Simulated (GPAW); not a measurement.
**Run report: AlNH$_{3}$F, geometry relaxation (part 1 of 5)**

AlNH$_{3}$F, computed with LDA (PW92)/real-space grid, scalar-relativistic datasets (GPAW 26.7.0).

The atoms were displaced at random from an optimised geometry.

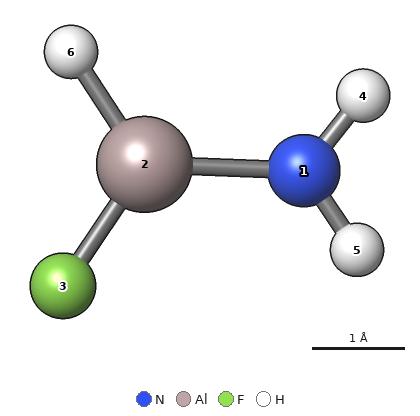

**Figure 1.** The structure as given in the input (ball-and-stick view, seen on its broad side; atoms are numbered from 1 in the order of the input). Sticks mark near contacts.

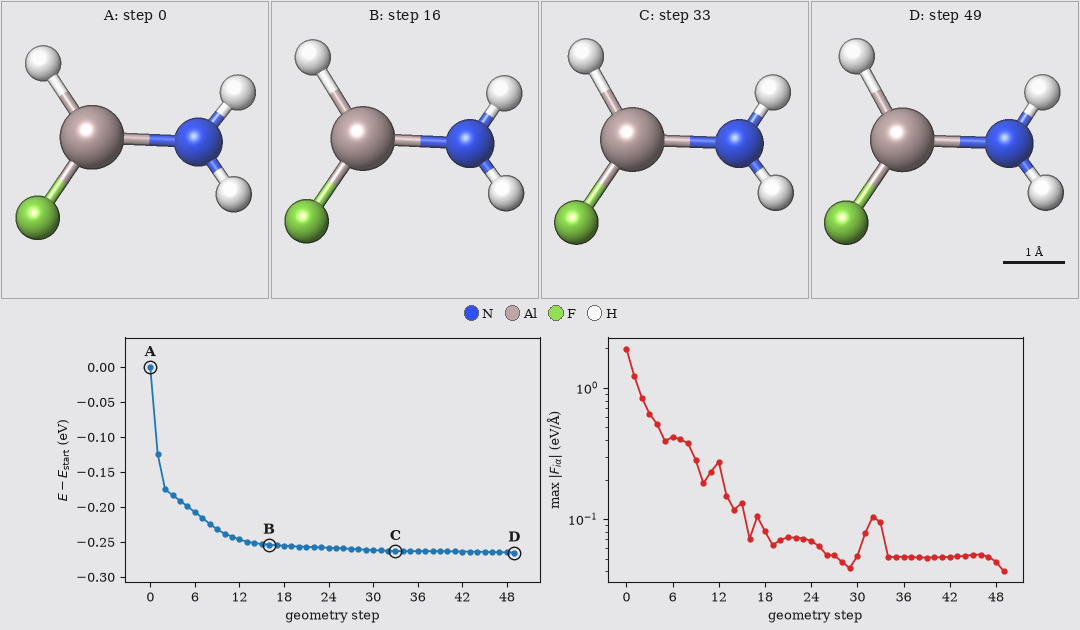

**Figure 2.** Frames of the relaxation (ball-and-stick view, seen on its broad side) above the curves, on which the letters mark them (steps are counted from 0).

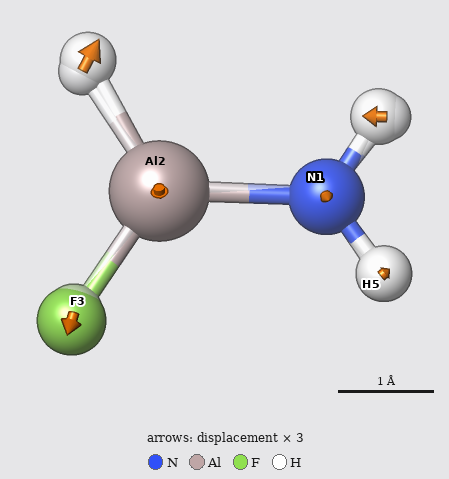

**Figure 3.** Start (faint) and end (solid) with the displacements as orange arrows, magnified 3 times (ball-and-stick view, seen on its broad side). The two geometries are laid on each other by the best rigid fit. Over 49 geometry steps the energy falls by 0.265 eV. Largest force component: 2 eV/Å at the start, 0.04 eV/Å at the end. H6 moves most after the best rigid fit: 0.13 Å. By element the largest moves are H 0.13 Å, F 0.09 Å, Al 0.06 Å, N 0.04 Å. Distances before and after: Al2–H6 1.477 → 1.577 Å, Al2–F3 1.606 → 1.663 Å, N1–H4 1.051 → 1.017 Å, N1–Al2 1.756 → 1.760 Å. Among the angles that change: Al2–N1–H4 126.2° → 120.9°, F3–Al2–H6 113.0° → 117.7°, N1–Al2–H6 125.0° → 120.3°. (Atoms are counted from 1 in the order of the input.)

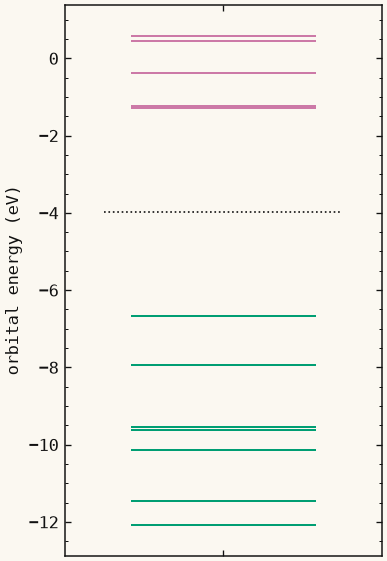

**Figure 4.** Orbital energies near the frontier; the dotted line parts filled from empty levels, and levels within 0.02 eV of each other stand side by side. Highest filled −6.66 eV, lowest empty −1.28 eV, 5.38 eV apart.

These pictures come from the run below.

**Input file (alfh3n_relax.py)**
```python
from ase import Atoms
from ase.io import write
from ase.optimize import FIRE2
from gpaw import GPAW

# Structure
atoms = Atoms(['N', 'Al', 'F', 'H', 'H', 'H'],
    positions=[[ -0.615670,   0.249349,  -0.667785],
               [  0.557187,  -0.162947,   0.572086],
               [  1.092386,  -1.665829,   0.758522],
               [ -1.028063,   1.200817,  -0.839791],
               [ -0.963957,  -0.391987,  -1.419582],
               [  1.017881,   0.749107,   1.638227]])
atoms.set_cell([13.0, 13.0, 13.0])
atoms.center()

# GPAW settings
dft = GPAW(mode='fd', h=0.22, xc='LDA', maxiter=120, symmetry='off', txt='-')
atoms.calc = dft

opt = FIRE2(atoms, trajectory='alfh3n.traj')
converged = opt.run(fmax=0.05, steps=100)
print('Converged:', converged)
print(f'Final energy = {atoms.get_potential_energy():.5f} eV')
print(f'r(F2-Al1): {atoms.get_distance(2, 1):.4f} Ang')
print(f'r(H3-N0)                {atoms.get_distance(3, 0):.4f} Ang')
write('relaxed.xyz', atoms)
```

Launched with:
```bash
python alfh3n_relax.py
```

**Log**
```
__  _  _
 | _ |_)|_||  |
 |__||  | ||/\| - 26.7.0

units:  Angstrom and eV
cores:  1
OpenMP: False

Versions:
  Python: 3.12.14
  ASE:    3.29.0
  Numpy:  2.5.5
  Scipy:  1.18.1
  Libxc:  7.0.0

        _gpaw.cpython-312-aarch64-linux-gnu.so

Input parameters:
  mode=FD(),
  h=0.22,
  maxiter=120,
  symmetry=Symmetry(point_group=False, time_reversal=False),
  xc=XC(name='LDA')

Diagonalizing LCAO Hamiltonian
Converting LCAO to fd mode
         .-------------------------------.
        /|                               |
       / |                               |
      /  |                               |
     /   |                               |
    /    |                               |
   /     |                               |
  /      |                               |
 *       |                               |
 |       |                               |
 |       |              H                |
 |       |            Al                 |
 |       |         H   F                 |
 |       |          N                    |
 |       |        H                      |
 |       |                               |
 |       .-------------------------------.
 |      /                               /
 |     /                               /
 |    /                               /
 |   /                               /
 |  /                               /
 | /                               /
 |/                               /
 *-------------------------------*

Atoms  # Å, Bohr magnetons
|   | symbol |        x |        y |        z |    initial magnetic moments |
|---|--------|----------|----------|----------|-----------------------------|
| 0 |      N | 5.852169 | 6.981855 | 5.722892 | ( 0.0000,  0.0000,  0.0000) |
| 1 |     Al | 7.025025 | 6.569559 | 6.962763 | ( 0.0000,  0.0000,  0.0000) |
| 2 |      F | 7.560225 | 5.066677 | 7.149199 | ( 0.0000,  0.0000,  0.0000) |
| 3 |      H | 5.439775 | 7.933323 | 5.550886 | ( 0.0000,  0.0000,  0.0000) |
| 4 |      H | 5.503882 | 6.340519 | 4.971095 | ( 0.0000,  0.0000,  0.0000) |
| 5 |      H | 7.485720 | 7.481613 | 8.028904 | ( 0.0000,  0.0000,  0.0000) |

Unit cell  # Å
| periodic |         x |         y |         z |   lengths |    angles |
|----------|-----------|-----------|-----------|-----------|-----------|
|       no | 13.000000 |  0.000000 |  0.000000 | 13.000000 | 90.000000 |
|       no |  0.000000 | 13.000000 |  0.000000 | 13.000000 | 90.000000 |
|       no |  0.000000 |  0.000000 | 13.000000 | 13.000000 | 90.000000 |

Number of symmetries: 1
Symmetry operations  # r_c * U_cc + t_c -> r_c
|   | kind |            matrix            |
|---|------|------------------------------|
| 0 |  E   |  1, 0, 0,  0, 1, 0,  0, 0, 1 |

BZ-sampling:
  Number of BZ points: 1
  Number of IBZ points: 1

  Monkhorst-Pack size: [1, 1, 1]
  Monkhorst-Pack shift: [0, 0, 0]

K-points  # in reciprocal-cell coordinates
|   |                                coordinates |     weight |
|---|--------------------------------------------|------------|
| 0 | (  0.00000000,   0.00000000,   0.00000000) | 1.00000000 |

Uniform wave function grid shape: (np.int64(59), np.int64(59), np.int64(59))
Spin-components: 1 (collinear spins)
Bands:           15
Projectors:      24
Spin-degeneracy: 2
Datatype:        float64

  Storage: CPU
  Wave functions: 24_645_480 bytes (24_645_480 per core)

Parallelization:
  kpt:    1
  domain: 1
  band:   1

Density:
  Valence electrons: 18.0
  Components: 1
  Grid points: [60 60 60]
  Charge: 0.0  # |e|

Potential:
  Grid points: [60 60 60]

species:
  N:
    name:    Nitrogen
    Z:       7.0
    valence: 5
    core:    2
    charge:  0.0  # [|e|]
    file:    N.LDA.gz
    compensation charges:
      type: gauss
      rc: 0.18  # [Å]
      lmax: 2
    cutoffs:
      filter: 1.11  # [Å]
      core: 0.96  # [Å]
    projectors
    | kind |    occ | energy [eV] | rcut [Å] |
    |------|--------|-------------|----------|
    |   2s |  2.000 |     -18.420 |    0.603 |
    |   2p |  3.000 |      -7.237 |    0.529 |
    |    s |        |       8.791 |    0.603 |
    |    p |        |      19.974 |    0.529 |
    |    d |        |       0.000 |    0.577 |

    Using partial waves for N as LCAO basis

  Al:
    name:    Aluminium
    Z:       13.0
    valence: 3
    core:    10
    charge:  0.0  # [|e|]
    file:    Al.LDA.gz
    compensation charges:
      type: gauss
      rc: 0.34  # [Å]
      lmax: 2
    cutoffs:
      filter: 1.91  # [Å]
      core: 2.36  # [Å]
    projectors
    | kind |    occ | energy [eV] | rcut [Å] |
    |------|--------|-------------|----------|
    |   3s |  2.000 |      -7.830 |    1.085 |
    |   3p |  1.000 |      -2.783 |    1.085 |
    |    s |        |      19.382 |    1.085 |
    |    p |        |      24.428 |    1.085 |
    |    d |        |       0.000 |    1.085 |

    Using partial waves for Al as LCAO basis

  F:
    name:    Fluorine
    Z:       9.0
    valence: 7
    core:    2
    charge:  0.0  # [|e|]
    file:    F.LDA.gz
    compensation charges:
      type: gauss
      rc: 0.20  # [Å]
      lmax: 2
    cutoffs:
      filter: 1.14  # [Å]
      core: 0.74  # [Å]
    projectors
    | kind |    occ | energy [eV] | rcut [Å] |
    |------|--------|-------------|----------|
    |   2s |  2.000 |     -29.647 |    0.635 |
    |   2p |  5.000 |     -11.293 |    0.635 |
    |    s |        |      -2.435 |    0.635 |
    |    p |        |      15.918 |    0.635 |
    |    d |        |       0.000 |    0.635 |

    Using partial waves for F as LCAO basis

  H:
    name:    Hydrogen
    Z:       1.0
    valence: 1
    core:    0
    charge:  0.0  # [|e|]
    file:    H.LDA.gz
    compensation charges:
      type: gauss
      rc: 0.15  # [Å]
      lmax: 2
    cutoffs:
      filter: 0.85  # [Å]
      core: 0.53  # [Å]
    projectors
    | kind |    occ | energy [eV] | rcut [Å] |
    |------|--------|-------------|----------|
    |   1s |  1.000 |      -6.353 |    0.476 |
    |    s |        |      20.858 |    0.476 |
    |    p |        |       0.000 |    0.476 |

    Using partial waves for H as LCAO basis

Reference energy: -10784.641418  # eV

eigensolver:
  PPCG
  Converge bands: occupied
  niter=2

density mixing:
  MSR1-Mixer
  Pratt-step length: 0.05
  Maximum mixing coefficient: 0.75
  Old densities: 10
  SVD Regularization: 0.005
  Good broyden scale: 1.0
  Trust region scale: 1.0
  Backstep threshold: 4.0
  History deletion threshold: 6.0
  Fourier metric: weight=20.0, sigma=0.015

occupation numbers:
  # Zero width

FastPoissonSolver using
    Stencil: 6*3+1=19 point O(h^6) finite-difference Laplacian
    FFT axes: []
    FST axes: [np.int64(0), np.int64(1), np.int64(2)]

xc functional:
  name: None
interpolation: tri-quintic # 5. degree polynomial

Initialization done in: 1.370 s

convergence criteria:
- Maximum [total energy] change in last 3 cyles: 0.0005 eV / valence electron
- Maximum integral of absolute [dens]ity change: 0.0001 electrons / valence electron
- Maximum integral of absolute [eigenst]ate change: 4e-08 eV^2 / valence electron
maximum number of iterations: 120

SCF iterations
|iter     |     time |      energy | eigst |  dens |
|---------|----------|-------------|-------|-------|
|iter:   1| 00:00:02 |  -35.359804 | +1.01 |       |
|iter:   2| 00:00:03 |  -34.308701 | -0.12 | -0.60 |
|iter:   3| 00:00:04 |  -30.724744 | +0.31 | -0.65 |
|iter:   4| 00:00:05 |  -30.631875 | -0.31 | -1.21 |
|iter:   5| 00:00:06 |  -30.608592 | -1.43 | -1.52 |
|iter:   6| 00:00:07 |  -30.608218 | -2.16 | -2.14 |
|iter:   7| 00:00:08 |  -30.608283c| -3.16 | -2.50 |
|iter:   8| 00:00:09 |  -30.608317c| -3.91 | -2.95 |
|iter:   9| 00:00:09 |  -30.608317c| -4.72 | -3.63 |
|iter:  10| 00:00:10 |  -30.608317c| -5.46 | -4.16c|
|iter:  11| 00:00:11 |  -30.608317c| -6.20 | -4.56c|
|iter:  12| 00:00:12 |  -30.608317c| -6.88 | -5.18c|
|iter:  13| 00:00:13 |  -30.608317c| -7.62c| -5.61c|

Converged in 13 steps
SCF loop duration: 11.109 s (0.855 s/step)
Energy contributions relative to reference atoms: (reference = -10784.641418)

Energy contributions:
  Kinetic:          40.940083
  Coulomb:         -42.579794
  Zero:              1.275337
  External:          0.000000
  Xc:              -30.243943
  Entropy:           0.000000
  Spinorbit:         0.000000
  ----------------------------
  Free energy:     -30.608317
  Extrapolated:    -30.608317

dipole moment: (-0.232943, 0.313027, -0.292022)  # |e|*Ang

Fermi level: -3.961
Eigenvalues  # (at kpt = [0.000, 0.000, 0.000])
| band index |      eig [eV] | occ [0-2] |
|------------|---------------|-----------|
|          0 |       -28.259 |     2.000 |
|          1 |       -20.300 |     2.000 |
|          2 |       -11.686 |     2.000 |
|          3 |       -11.512 |     2.000 |
|          4 |       -10.183 |     2.000 |
|          5 |        -9.818 |     2.000 |
|          6 |        -9.736 |     2.000 |
|          7 |        -7.999 |     2.000 |
|          8 |        -6.584 |     2.000 |
|          9 |        -1.337 |     0.000 |
|         10 |        -1.002 |     0.000 |
|         11 |        -0.227 |     0.000 |
|         12 |         0.498 |     0.000 |
|         13 |         0.659 |     0.000 |
|         14 |         1.216 |     0.000 |

Gap: 5.247 eV
Transition (v -> c):
  (s=0, k=0, n=8, [0.00, 0.00, 0.00]) -> (s=0, k=0, n=9, [0.00, 0.00, 0.00])
No difference between direct/indirect transitions
vacuum-level: 0.000  # V

Forces  # eV/Ang
|        x |        y |        z |
|----------|----------|----------|
| -0.99814 |  0.07880 | -1.44322 |  # N    0
| -1.13741 |  0.55730 | -0.97737 |  # Al   1
|  0.81993 | -1.99495 | -0.05959 |  # F    2
|  0.64475 | -1.14684 |  0.34337 |  # H    3
|  0.42441 |  0.66919 |  0.84177 |  # H    4
|  0.50173 |  1.21600 |  1.10167 |  # H    5

Force computation time: 0.045  # s
       Step     Time          Energy          fmax
FIRE2:    0 00:00:13      -30.608317        2.157700
         .-------------------------------.
        /|                               |
       / |                               |
      /  |                               |
     /   |                               |
    /    |                               |
   /     |                               |
  /      |                               |
 *       |                               |
 |       |              H                |
 |       |                               |
 |       |            Al                 |
 |       |         H   F                 |
 |       |          N                    |
 |       |        H                      |
 |       |                               |
 |       .-------------------------------.
 |      /                               /
 |     /                               /
 |    /                               /
 |   /                               /
 |  /                               /
 | /                               /
 |/                               /
 *-------------------------------*

Atoms  # Å, Bohr magnetons
|   | symbol |        x |        y |        z |    initial magnetic moments |
|---|--------|----------|----------|----------|-----------------------------|
| 0 |      N | 5.842187 | 6.982643 | 5.708460 | ( 0.0000,  0.0000,  0.0000) |
| 1 |     Al | 7.013651 | 6.575132 | 6.952990 | ( 0.0000,  0.0000,  0.0000) |
| 2 |      F | 7.568424 | 5.046727 | 7.148604 | ( 0.0000,  0.0000,  0.0000) |
| 3 |      H | 5.446223 | 7.921855 | 5.554320 | ( 0.0000,  0.0000,  0.0000) |
| 4 |      H | 5.508126 | 6.347211 | 4.979513 | ( 0.0000,  0.0000,  0.0000) |
| 5 |      H | 7.490737 | 7.493773 | 8.039921 | ( 0.0000,  0.0000,  0.0000) |

Unit cell  # Å
| periodic |         x |         y |         z |   lengths |    angles |
|----------|-----------|-----------|-----------|-----------|-----------|
|       no | 13.000000 |  0.000000 |  0.000000 | 13.000000 | 90.000000 |
|       no |  0.000000 | 13.000000 |  0.000000 | 13.000000 | 90.000000 |
|       no |  0.000000 |  0.000000 | 13.000000 | 13.000000 | 90.000000 |

Initialization done in: 0.336 s

convergence criteria:
- Maximum [total energy] change in last 3 cyles: 0.0005 eV / valence electron
- Maximum integral of absolute [dens]ity change: 0.0001 electrons / valence electron
- Maximum integral of absolute [eigenst]ate change: 4e-08 eV^2 / valence electron
maximum number of iterations: 120
```

Cost: the GPAW run behind this (6 atoms in its input) took 5.4 min on one thread of Arm Neoverse V1. The host was shared with other jobs, which can slow a run.
